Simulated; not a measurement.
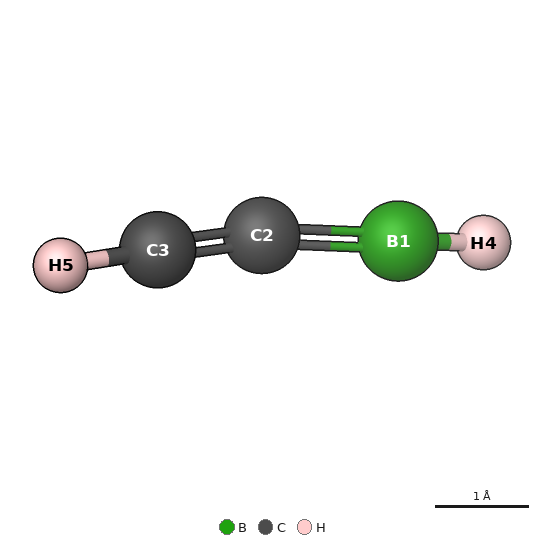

(Drawn from a calculation with the program.)

The atoms are numbered. State: neutral, doublet. Geometry: atoms displaced at random (about 0.07 Å) from a stationary point of GFN2-xTB.

Give these bond angles: C2–B1–H4, B1–C2–C3, C2–C3–H5.

| angle | degrees |
| --- | --- |
| C2–B1–H4 | 166.0 |
| B1–C2–C3 | 167.8 |
| C2–C3–H5 | 178.8 |

Cost: the CCSD(T)/def2-TZVPP run behind this (5 atoms in its input) took 2.8 min on 4 threads (processor not recorded). The program was a development build.
